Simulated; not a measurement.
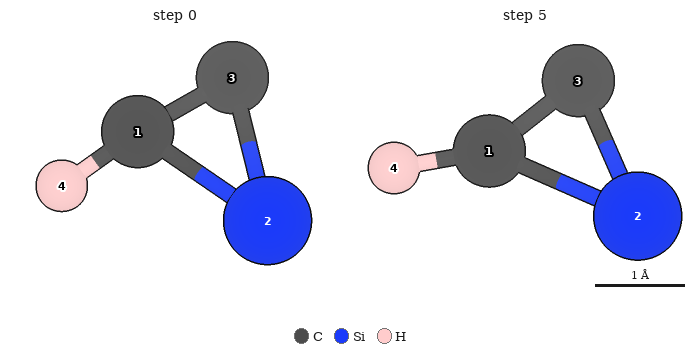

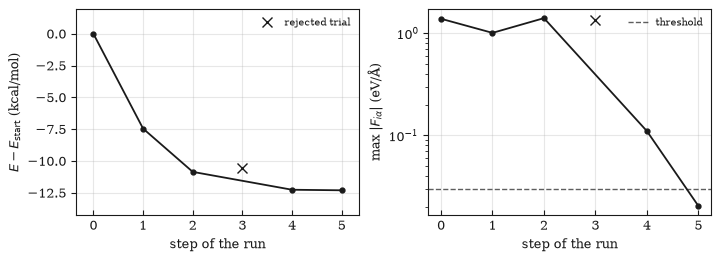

First and last geometry of a relaxation of C₂HSi (multiplicity 2), with the history of the run. Style: ball-and-stick. Shown at a tilt.

The calculation used an electronic-structure code, UKS PBE-D4/def2-SVP. Settings: force threshold 0.03 eV/Å; at most 250 steps.

Q: What do the curves and the structures tell?

A: It converged. The energy falls by 12.3 kcal/mol in 4 accepted moves (5 points after the start). Largest force component: 1.4 eV/Å at the start, 0.02 eV/Å at the end. The line search rejected the trial step at point 3 of the run, counted from 0. The atom that moves furthest after the best rigid fit is H4 (0.29 Å). Largest moves by element: H 0.29 Å, Si 0.24 Å, C 0.23 Å. Among the contacts that change: C1–Si2 1.845 → 1.918 Å, C1–H4 1.060 → 1.100 Å, C1–C3 1.303 → 1.321 Å, Si2–C3 1.882 → 1.874 Å. Among the angles between lasting bonds that change: Si2–C1–H4 110.1° → 143.3°, C3–C1–H4 158.6° → 148.9°, C1–C3–Si2 68.0° → 71.4°. Cost: 6 s on 2 threads of Arm Neoverse V1, on a shared host.
